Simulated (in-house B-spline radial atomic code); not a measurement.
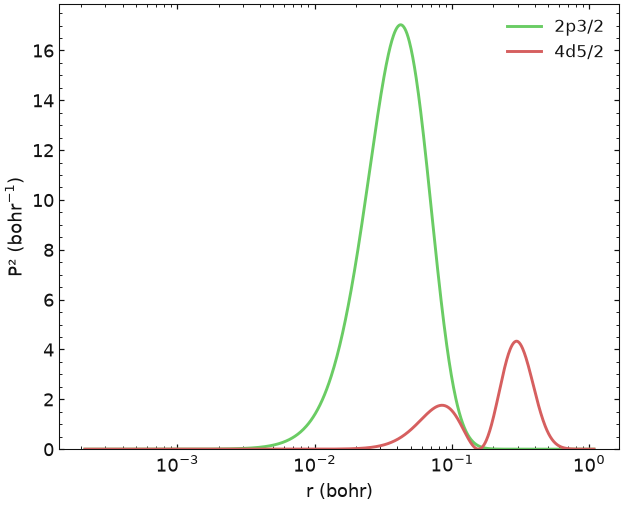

The Pu⁵¹⁺ ion in the configuration [He] 2s2 2p5 3s2 3p6 3d10 4s1 4p6 4d9 (2p1/2: 1, 2p3/2: 4, 4d3/2: 3.6, 4d5/2: 5.4). The calculation used an in-house B-spline radial code at this level: Dirac-Hartree-Fock, average of configuration, Fermi nucleus, basis-set limit.

```
Z = 94
electrons = 43.0
configuration = 1s2 2s2 2p-1 2p+4 3s2 3p6 3d10 4s1 4p6 4d9
hamiltonian = dirac
method = hf
spin_polarised = False
nucleus = fermi
rms_radius = 5.8948
mass_number = 244
atomic_mass = 244.064204401
speed_of_light = 137.035999084
```

The plot shows the radial probability densities P² (large components) of 4d5/2 and 2p3/2.

Describe it and give its main numbers.

2p3/2: outer maximum at 0.0423 bohr, ⟨r⟩ = 0.0543 bohr, 0 nodes, eigenvalue −21.08 keV; 4d5/2: outer maximum at 0.295 bohr, ⟨r⟩ = 0.304 bohr, 1 node, eigenvalue −3029 eV.

Timing: the calculation behind this took 0.54 s of wall time on one thread (processor not recorded).
